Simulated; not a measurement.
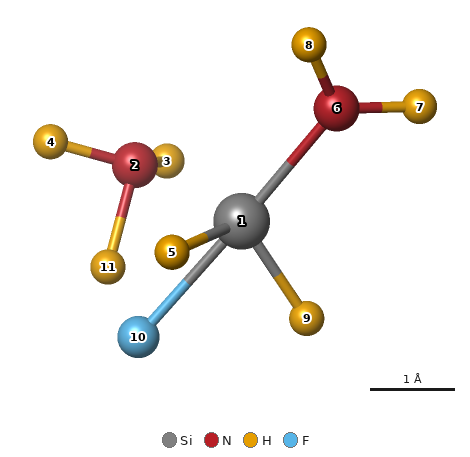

The input geometry (ball-and-stick view, seen at a tilt; atoms are numbered from 1 in the order of the input).

# Run report: SiN2H7F, geometry relaxation

- system: SiN2H7F
- method: RKS r2SCAN-D4/6-31G*

The input holds or restrains some coordinates. It belongs to a series of runs on one base structure; here: pulled along the bonds that form and break, towards end A. Figures and captions count atoms from 1; the log counts them from 0 in places.

Output
```
The last accepted step is kept in [file] (removed where the run ends without a failure and the disk answers)
Engine: dft, aarch64-unknown-linux-gnu
Functional definition: r2SCAN
  parameter k0 = 0.174
  parameter k1 = 0.065
  parameter a1 = 4.9479
  exchange = r2scan_x(k0 = k0, k1 = k1, a1 = a1)
  correlation = r2scan_c
1014 factors; their error is unknown
mean field evaluation 1: about -13672.9819 eV, gradient 7.3e1 eV
mean field evaluation 2: about -13652.8536 eV, gradient 1.1e2 eV
mean field evaluation 4: about -13682.9514 eV, gradient 7.7e0 eV
mean field evaluation 8: about -13683.0565 eV, gradient 1.9e-1 eV
mean field evaluation 16: about -13682.9900 eV, gradient 9.8e-5 eV
mean field -13682.99003326 eV, -502.8406090586 hartree, gradient 1.2e-5 eV, S^2 0.000000; 0 other end points of the search recorded, 0 dependent functions left out
the calculation of the forces begins
reference -13682.99004185 eV, -502.8406093742 hartree; 22, 22 occupied and 56, 56 virtual orbitals, 1014 factors
relax step   1: F+E_penalty+E_count = -13683.03307118 eV  Δ(F+E_penalty+E_count) = +0.000e0 eV  max|allowed force component| = 2.022e0 eV/Å  E_restraint = 28.89902180 eV  max|allowed force component, restraints' pulls added| = 2.526e1 eV/Å  Δτ_max = 0.0000 Å  (28 SCF iters, accepted)
  distance Si 0 - F 9 = 1.8900 Å
  distance H 10 - N 1 = 1.3140 Å
  distance Si 0 - N 1 = 2.1700 Å
  distance H 10 - F 9 = 1.2351 Å
these checks for a lower state are left out or cut short: starts, cluster_reference, orbital_swaps, neighbouring_geometries, increment
1014 factors; their error is unknown
mean field -13683.43497519 eV, -502.8569603727 hartree, gradient 2.4e-5 eV, S^2 0.000000; 0 other end points of the search recorded, 0 dependent functions left out
[... from here on the field's lines of each further geometry are left out, up to the last ...]
relax step   2: F+E_penalty+E_count = -13683.47833317 eV  Δ(F+E_penalty+E_count) = -4.453e-1 eV  max|allowed force component| = 2.468e0 eV/Å  E_restraint = 13.50349333 eV  max|allowed force component, restraints' pulls added| = 1.809e1 eV/Å  Δτ_max = 0.1935 Å  (33 SCF iters, accepted)
relax step   3: F+E_penalty+E_count = -13683.71143639 eV  Δ(F+E_penalty+E_count) = -2.331e-1 eV  max|allowed force component| = 2.641e0 eV/Å  E_restraint = 3.95597230 eV  max|allowed force component, restraints' pulls added| = 9.544e0 eV/Å  Δτ_max = 0.1948 Å  (35 SCF iters, accepted)
relax step   4: F+E_penalty+E_count = -13684.19100609 eV  Δ(F+E_penalty+E_count) = -4.796e-1 eV  max|allowed force component| = 2.527e0 eV/Å  E_restraint = 0.41978654 eV  max|allowed force component, restraints' pulls added| = 4.440e0 eV/Å  Δτ_max = 0.1989 Å  (28 SCF iters, accepted)
relax step   5: F+E_penalty+E_count = -13684.92989042 eV  Δ(F+E_penalty+E_count) = -7.389e-1 eV  max|allowed force component| = 1.017e0 eV/Å  E_restraint = 0.00958568 eV  max|allowed force component, restraints' pulls added| = 6.292e-1 eV/Å  Δτ_max = 0.1941 Å  (28 SCF iters, accepted)
relax step   6: F+E_penalty+E_count = -13685.04176008 eV  Δ(F+E_penalty+E_count) = -1.119e-1 eV  max|allowed force component| = 8.636e-1 eV/Å  E_restraint = 0.03224068 eV  max|allowed force component, restraints' pulls added| = 9.693e-1 eV/Å  Δτ_max = 0.1939 Å  (27 SCF iters, accepted)
relax step   7: F+E_penalty+E_count = -13685.04330686 eV  Δ(F+E_penalty+E_count) = -1.547e-3 eV  max|allowed force component| = 1.494e0 eV/Å  E_restraint = 0.07707815 eV  max|allowed force component, restraints' pulls added| = 2.841e0 eV/Å  Δτ_max = 0.1940 Å  (34 SCF iters, rejected (line search))
relax step   8: F+E_penalty+E_count = -13685.11363201 eV  Δ(F+E_penalty+E_count) = -7.187e-2 eV  max|allowed force component| = 8.430e-1 eV/Å  E_restraint = 0.02760752 eV  max|allowed force component, restraints' pulls added| = 6.043e-1 eV/Å  Δτ_max = 0.0970 Å  (28 SCF iters, accepted)
relax step   9: F+E_penalty+E_count = -13685.17321999 eV  Δ(F+E_penalty+E_count) = -5.959e-2 eV  max|allowed force component| = 7.787e-1 eV/Å  E_restraint = 0.02438829 eV  max|allowed force component, restraints' pulls added| = 4.917e-1 eV/Å  Δτ_max = 0.0999 Å  (27 SCF iters, accepted)
the calculation of the forces begins
reference -13685.17335595 eV, -502.9208446876 hartree; 22, 22 occupied and 56, 56 virtual orbitals, 1014 factors
relax step  10: F+E_penalty+E_count = -13685.21632701 eV  Δ(F+E_penalty+E_count) = -4.311e-2 eV  max|allowed force component| = 7.556e-1 eV/Å  E_restraint = 0.01507355 eV  max|allowed force component, restraints' pulls added| = 1.235e-1 eV/Å  Δτ_max = 0.1500 Å  (28 SCF iters, accepted)
  distance Si 0 - F 9 = 2.8019 Å
  distance H 10 - N 1 = 2.2461 Å
  distance Si 0 - N 1 = 1.7987 Å
  distance H 10 - F 9 = 0.9347 Å
1014 factors; their error is unknown
mean field evaluation 96: about -13685.1733 eV, gradient 1.8e-1 eV
```

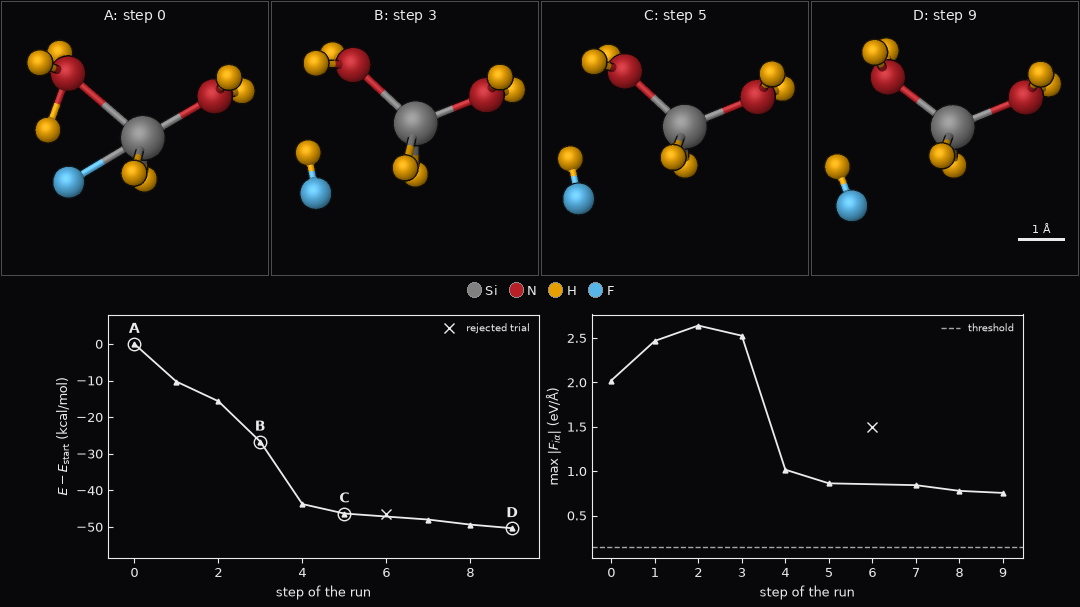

Frames of the restrained relaxation (ball-and-stick view, seen on its broad side) above the curves, on which the letters mark them (the first geometry is step 0 here and step 1 in the log).

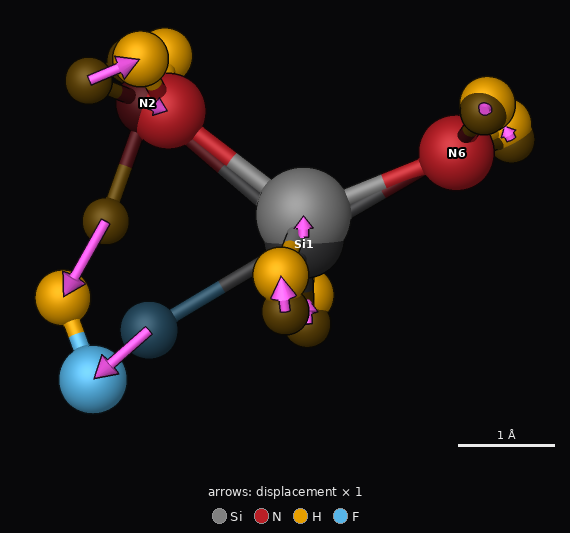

Start (faint) and end (solid) with the displacements as pink arrows, at true length (ball-and-stick view, seen on its broad side). The two geometries are laid on each other by the best rigid fit. The largest move after the best rigid fit is that of H11, 0.93 Å. Largest moves by element: H 0.93 Å, F 0.79 Å, Si 0.24 Å, N 0.23 Å. Among the contacts that change: N2–H11 1.314 → 2.246 Å, Si1–F10 1.890 → 2.802 Å, Si1–N2 2.170 → 1.799 Å, F10–H11 1.235 → 0.935 Å. New bonds form: F10–H11 (1.24 → 0.93 Å). Bonds break: Si1–F10 (1.89 → 2.80 Å). Among the angles that change: N2–Si1–N6 109.5° → 120.6°, H3–N2–H4 120.0° → 109.3°, H5–Si1–H9 109.5° → 119.6°. After 9 geometry steps the energy has fallen by 50.3 kcal/mol. The largest force component goes from 2 to 0.76 eV/Å. The line search rejected the trial step at point 6 (counted from 0) and went back. (Atoms are counted from 1 in the order of the input.)

```
mean field -13685.17334764 eV, -502.9208443821 hartree, gradient 2.7e-5 eV, S^2 0.000000; 1 other end points of the search recorded, 0 dependent functions left out
the calculation of the forces begins
reference -13685.17335595 eV, -502.9208446876 hartree; 22, 22 occupied and 56, 56 virtual orbitals, 1014 factors
Total energy: -13685.21633532 eV, -502.9224241503 hartree
Atom 0 at    -0.058904     0.170701     0.155918 Å, force    -0.165625     0.232984     0.690116 eV/Å
Atom 1 at    -0.032544     0.076735     1.951948 Å, force     0.160092    -0.415405    -0.755636 eV/Å
Atom 2 at    -0.920687     0.023967     2.444149 Å, force     0.027052     0.020657    -0.075634 eV/Å
Atom 3 at     0.582624     0.720637     2.438445 Å, force     0.002523     0.063466    -0.016429 eV/Å
Atom 4 at     1.366881     0.299168    -0.212547 Å, force     0.007358     0.000473    -0.006848 eV/Å
Atom 5 at    -0.854785     1.481193    -0.645538 Å, force    -0.022051     0.046670     0.002082 eV/Å
Atom 6 at    -1.861842     1.502166    -0.746358 Å, force    -0.002106    -0.008518     0.009744 eV/Å
Atom 7 at    -0.469060     2.417269    -0.651607 Å, force     0.012508    -0.001947     0.005376 eV/Å
Atom 8 at    -0.819895    -1.021538    -0.275628 Å, force    -0.003426    -0.005122    -0.010510 eV/Å
Atom 9 at     1.338204    -2.191333     0.721177 Å, force     0.295004    -0.436964    -0.237700 eV/Å
Atom 10 at     1.007507    -1.869665     1.534040 Å, force    -0.311329     0.503706     0.395439 eV/Å
Dipole moment:    -0.378755     0.574846     0.464660 e Å
```

Trajectory as extended XYZ (Å, eV, eV/Å), 10 frames, from step=1 to step=10
```
11
Properties=species:S:1:pos:R:3:forces:R:3 step=1 energy=-13683.03307
Si    0.0000    0.0000    0.0000   -0.1851   1.2180  -0.0021
N     0.0000    0.0000    2.1700    1.6401  -1.9647  -1.4452
H    -0.8770   -0.2713    2.7000    1.7624   0.6853  -0.4411
H     0.8770    0.2713    2.7000   -2.0220   0.5346  -0.1814
H     1.3768    0.0000   -0.4862    0.3485   1.9200  -0.6280
N    -0.8572    1.4851   -0.6061    0.3158  -0.8624   0.2724
H    -1.8773    1.4300   -0.8888    1.9002   0.6266   0.5621
H    -0.3367    2.4058   -0.6766   -1.4095  -1.5289   0.0533
H    -0.6877   -1.1914   -0.4862   -1.5990   0.4646  -0.3642
F     0.9864   -1.4980    0.5960    0.8251  -1.5469   1.8947
H     0.6732   -1.0222    1.6919   -1.5765   0.4538   0.2795
11
Properties=species:S:1:pos:R:3:forces:R:3 step=2 energy=-13683.47833
Si   -0.0531    0.0886    0.0487    0.3402  -0.0326   0.6224
N    -0.0599    0.1194    2.1249    1.4665  -1.3863  -1.0971
H    -0.8634   -0.2586    2.6931    1.2768   0.7282  -0.7829
H     0.8404    0.2824    2.6886   -2.0688   0.1620  -0.9358
H     1.3613    0.0304   -0.4853   -0.5455   1.2721   0.2643
N    -0.8642    1.4948   -0.6084    0.1539  -0.4829   0.1264
H    -1.8637    1.4393   -0.8847    1.1905   0.6178   0.3262
H    -0.3517    2.3963   -0.6774   -1.0989  -0.8656  -0.0165
H    -0.7048   -1.1654   -0.4827   -0.7257   0.9577   0.2967
F     1.0790   -1.6412    0.6855    0.1933  -0.4866   2.4679
H     0.7577   -1.1767    1.6117   -0.1823  -0.4838  -1.2718
11
Properties=species:S:1:pos:R:3:forces:R:3 step=3 energy=-13683.71144
Si   -0.1207    0.1965    0.0979    1.7768  -2.6412   1.2292
N    -0.1188    0.2404    2.0805    1.4351  -1.0942  -0.0784
H    -0.8509   -0.2487    2.6768    1.0987   0.8275  -1.2710
H     0.8105    0.2799    2.6651   -2.2706   0.1423  -1.6440
H     1.3413    0.0420   -0.4702   -1.2027   1.1004   0.8297
N    -0.8710    1.5045   -0.6148   -0.5483   0.8338  -0.4670
H    -1.8557    1.4479   -0.8833    0.5579   0.6518   0.0920
H    -0.3641    2.3922   -0.6786   -0.8648  -0.2785  -0.1140
H    -0.7044   -1.1447   -0.4702   -0.3521   1.4613   0.7076
F     1.1584   -1.7676    0.7654    0.8069  -1.3373   0.1354
H     0.8530   -1.3331    1.5453   -0.4369   0.3343   0.5805
11
Properties=species:S:1:pos:R:3:forces:R:3 step=4 energy=-13684.19101
Si   -0.1475    0.2413    0.1619    1.6616  -2.5268   0.4447
N    -0.1525    0.3281    2.0352    1.0425  -1.3322   0.1688
H    -0.8239   -0.2214    2.6236    0.3672   0.6748  -1.1120
H     0.7472    0.2866    2.6003   -1.1648   0.4333  -1.2728
H     1.3008    0.0759   -0.4268   -1.0234   0.8681   0.9886
N    -0.8824    1.5221   -0.6201   -0.2873   0.3672  -0.2470
H    -1.8544    1.4706   -0.8851    0.0026   0.5706  -0.0748
H    -0.3876    2.4003   -0.6845   -0.5360   0.2544  -0.1625
H    -0.7146   -1.0949   -0.4349   -0.2764   1.2619   0.8421
F     1.2600   -1.9317    0.8135    0.9232  -1.4269  -0.8665
H     0.9324   -1.4676    1.5308   -0.7093   0.8557   1.2914
11
Properties=species:S:1:pos:R:3:forces:R:3 step=5 energy=-13684.92989
Si   -0.1099    0.2018    0.1456   -0.0181   0.0250   0.5213
N    -0.1335    0.3059    1.9461    0.4778  -1.0172  -0.1975
H    -0.8292   -0.1815    2.5172   -0.0306   0.2664  -0.4570
H     0.7209    0.3570    2.5064   -0.1268   0.2929  -0.4183
H     1.3165    0.2160   -0.2934   -0.1767   0.1800   0.2711
N    -0.8855    1.5185   -0.6311    0.2409  -0.3563  -0.0639
H    -1.8647    1.4913   -0.8717   -0.0051   0.3406  -0.0223
H    -0.4255    2.4171   -0.6771   -0.3639   0.1412  -0.0749
H    -0.8309   -1.0258   -0.3275   -0.0187   0.2995   0.2405
F     1.3466   -2.0818    0.8451    0.4110  -0.6159  -0.2636
H     0.9725   -1.6092    1.5545   -0.3897   0.4439   0.4648
11
Properties=species:S:1:pos:R:3:forces:R:3 step=6 energy=-13685.04176
Si   -0.0697    0.2111    0.1243   -0.2345   0.3913   0.8636
N    -0.0864    0.2698    1.9150    0.5447  -0.7588  -0.2825
H    -0.8036   -0.1741    2.4833   -0.0498   0.2294  -0.2021
H     0.7463    0.4514    2.4816   -0.3205   0.0886  -0.4020
H     1.3567    0.2952   -0.2560    0.0034   0.0801   0.0258
N    -0.8887    1.5060   -0.6630    0.3210  -0.0867  -0.1075
H    -1.8785    1.4747   -0.8595   -0.0263   0.1509   0.0258
H    -0.4960    2.4410   -0.6570   -0.2524  -0.0414  -0.0300
H    -0.8108   -0.9969   -0.3039   -0.0405  -0.0303   0.0154
F     1.3467   -2.1060    0.8548   -0.0325  -0.2105   0.4161
H     0.8615   -1.7630    1.5944    0.0875   0.1875  -0.3227
11
Properties=species:S:1:pos:R:3:forces:R:3 step=7 energy=-13685.04331 accepted=F
Si   -0.0536    0.1804    0.1563   -0.6164   0.7899   0.7629
N    -0.0911    0.2429    1.9457    0.4208  -0.8742  -0.1506
H    -0.8934   -0.0464    2.5191    0.4659   0.2427  -0.4591
H     0.7011    0.5333    2.5275   -0.4572   0.0325  -0.3943
H     1.3742    0.3002   -0.1842    0.1206  -0.0174   0.0181
N    -0.8596    1.4657   -0.6773    0.2534   0.0325  -0.0435
H    -1.8554    1.4467   -0.8535    0.0070   0.0233   0.0387
H    -0.4968    2.4145   -0.6431   -0.1373  -0.1408  -0.0193
H    -0.8111   -1.0174   -0.2503   -0.0248  -0.0812  -0.0414
F     1.2953   -2.2205    0.7070   -0.4213   0.7266   1.4940
H     0.9680   -1.6901    1.4667    0.3893  -0.7340  -1.2056
11
Properties=species:S:1:pos:R:3:forces:R:3 step=8 energy=-13685.11363
Si   -0.0640    0.1990    0.1300   -0.1893   0.3708   0.8430
N    -0.0676    0.2106    1.9197    0.3644  -0.7207  -0.3242
H    -0.8498   -0.0904    2.4999    0.1373   0.2297  -0.2801
H     0.7205    0.5210    2.4911   -0.3292   0.0315  -0.3636
H     1.3668    0.3134   -0.2343   -0.0460   0.0185   0.0290
N    -0.8743    1.4900   -0.6801    0.1323  -0.0100  -0.0776
H    -1.8751    1.4739   -0.8268    0.0110   0.0758   0.0262
H    -0.5021    2.4327   -0.6521   -0.1320  -0.0335  -0.0106
H    -0.8125   -1.0046   -0.3079    0.0211   0.0200   0.0468
F     1.3461   -2.1351    0.8108    0.1564  -0.3411   0.1110
H     0.8894   -1.8010    1.5638   -0.1260   0.3589   0.0001
11
Properties=species:S:1:pos:R:3:forces:R:3 step=9 energy=-13685.17322
Si   -0.0621    0.1885    0.1384   -0.1891   0.3126   0.7787
N    -0.0524    0.1482    1.9283    0.3242  -0.5923  -0.4501
H    -0.8820   -0.0295    2.4893    0.0743   0.1410  -0.2142
H     0.6698    0.6066    2.4819   -0.2184   0.0206  -0.2716
H     1.3682    0.3050   -0.2228   -0.0293   0.0199   0.0141
N    -0.8646    1.4846   -0.6780    0.0752   0.0135  -0.0211
H    -1.8694    1.4820   -0.7980   -0.0016   0.0333   0.0171
H    -0.4954    2.4277   -0.6440   -0.0617  -0.0113  -0.0115
H    -0.8158   -1.0105   -0.2984    0.0155   0.0210   0.0336
F     1.3464   -2.1566    0.7684    0.2442  -0.4066  -0.0557
H     0.9348   -1.8367    1.5487   -0.2333   0.4483   0.1807
11
Properties=species:S:1:pos:R:3:forces:R:3 step=10 energy=-13685.21633
Si   -0.0589    0.1707    0.1559   -0.1656   0.2330   0.6901
N    -0.0325    0.0767    1.9519    0.1601  -0.4154  -0.7556
H    -0.9207    0.0240    2.4441    0.0271   0.0207  -0.0756
H     0.5826    0.7206    2.4384    0.0025   0.0635  -0.0164
H     1.3669    0.2992   -0.2125    0.0074   0.0005  -0.0068
N    -0.8548    1.4812   -0.6455   -0.0221   0.0467   0.0021
H    -1.8618    1.5022   -0.7464   -0.0021  -0.0085   0.0097
H    -0.4691    2.4173   -0.6516    0.0125  -0.0019   0.0054
H    -0.8199   -1.0215   -0.2756   -0.0034  -0.0051  -0.0105
F     1.3382   -2.1913    0.7212    0.2950  -0.4370  -0.2377
H     1.0075   -1.8697    1.5340   -0.3113   0.5037   0.3954
```

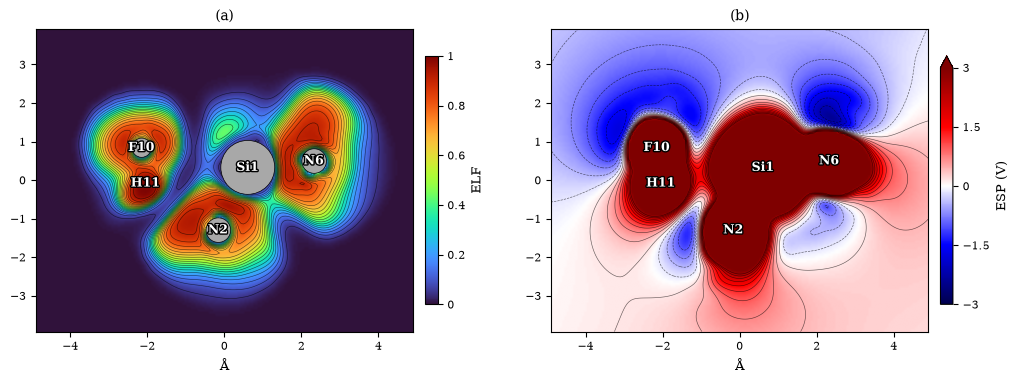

(a) ELF; (b) molecular electrostatic potential on the plane of atoms N2, Si1 and N6. Grey discs, where drawn, cover atomic cores. The section cuts through Si, N, F and H sites. Si1···F10 (2.80 Å): the ELF is only about 0.05 between them.

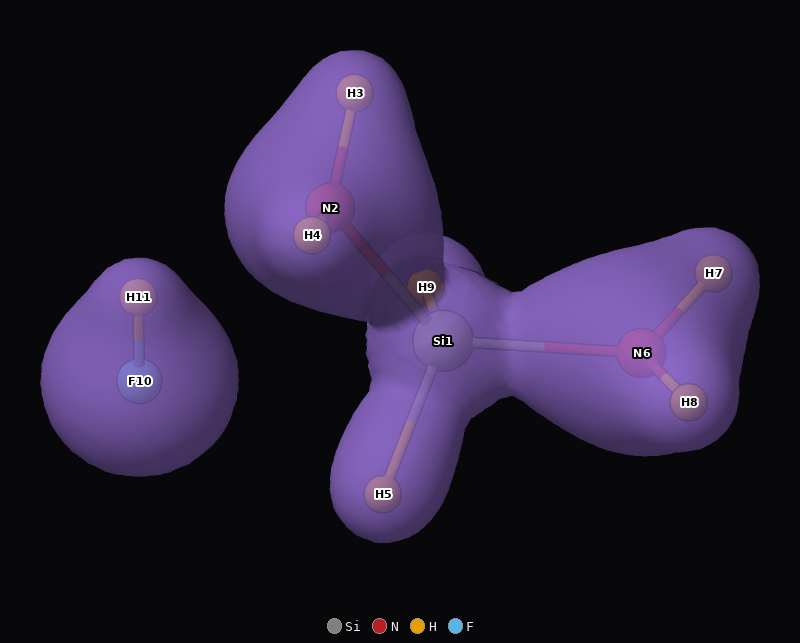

Isosurface of the total electron density at 0.5 e/Å³ (purple), seen at an oblique angle. At this value the surface falls into two separate pieces. It is pinched off along the Si···F (2.80 Å) contacts. On the grid the lowest density along these lines, outside the cores, is 0.1 e/Å³ (Si···F, 2.80 Å), 0.88 e/Å³ (Si–N, 1.73 Å), 2.2 e/Å³ (F–H, 0.93 Å) and 0.75 e/Å³ (Si–N, 1.80 Å).

The run was set up as follows.

The input
```yaml
crystal:
  periodic: [false, false, false]
  atoms:
    - { symbol: Si, position_ang: [0.0, 0.0, 0.0] }
    - { symbol: "N", position_ang: [0.0, 0.0, 2.17] }
    - { symbol: H, position_ang: [-0.877, -0.2713, 2.7] }
    - { symbol: H, position_ang: [0.877, 0.2713, 2.7] }
    - { symbol: H, position_ang: [1.3768, 0.0, -0.4862] }
    - { symbol: "N", position_ang: [-0.8572, 1.4851, -0.6061] }
    - { symbol: H, position_ang: [-1.8773, 1.43, -0.8888] }
    - { symbol: H, position_ang: [-0.3367, 2.4058, -0.6766] }
    - { symbol: H, position_ang: [-0.6877, -1.1914, -0.4862] }
    - { symbol: F, position_ang: [0.9864, -1.498, 0.596] }
    - { symbol: H, position_ang: [0.6732, -1.0222, 1.6919] }
basis:
  gaussian: { orbitals: "6-31G*" }
hamiltonian:
  xc: r2scan
  dispersion: d4
relax:
  f_tol: 0.15
  max_steps: 25
  restrain:
    - { distance: [0, 9], at: 2.79, k: 30.0 }
    - { distance: [10, 1], at: 2.26, k: 30.0 }
    - { distance: [0, 1], at: 1.82, k: 30.0 }
    - { distance: [10, 9], at: 0.92, k: 30.0 }
output:
  orbitals: {}
```

Run as:
```bash
dft run input.yaml --threads 2 --pin off --max-ram 3072MiB --backend cpu --events-out ev --progress --plain --runs-dir out
```

Summary

| quantity | value |
| --- | --- |
| outcome | converged under the restraints of the input |
| total energy | −13685.2163 eV |
| mean-field energy | −13685.1734 eV |
| largest force (length of the vector) at the end, held atoms and coordinates included | 0.877 eV/Å |
| hardware | 2 threads of Arm Neoverse V2, 24 GiB of memory available, shared host |
| wall time | 29 s (CPU time 55 s) |
| peak memory | 0.14 GiB |
